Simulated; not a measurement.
# States layer by layer in C/Au(111)

The density of states of C/Au(111), projected onto the atoms of each layer (PBE, 6 × 6 k-points in the plane). Symbols along the top name the layers, the dashed line is the Fermi level. The brightest or darkest 1 % of values share one colour.

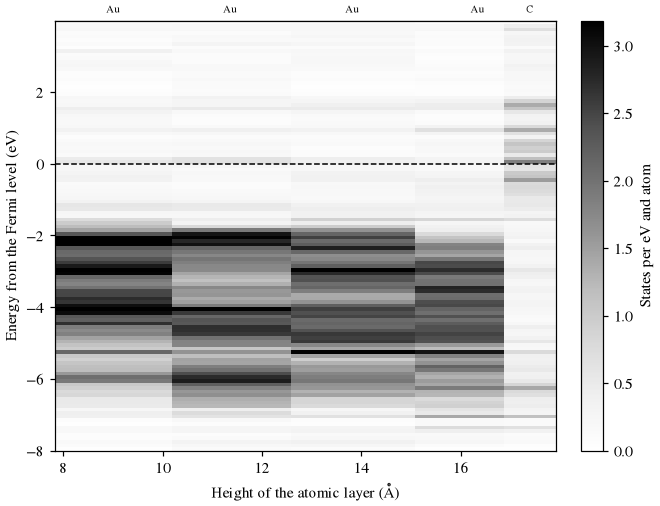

Within 1 eV of the Fermi level the C layer at 17.4 Å (one atom a cell, where full layers have four) has the most states, 0.91 per eV and atom, and the Au layers at 11.4 and 13.8 Å the fewest, 0.23. There is one C atom to 28.8 Å² of surface. C sits on the upper face alone, in fcc hollows; whether it would rather sit elsewhere isn't told here. The lower face is bare. Spin–orbit coupling is left out.

Values given without a source come from calculations.

Run time: 2.6 min on 4 threads of Arm Neoverse V1, shared host (relaxation of atoms and DOS, PBE, Au16C, 17 atoms, k-mesh 6×6×1, cutoff 420 eV).
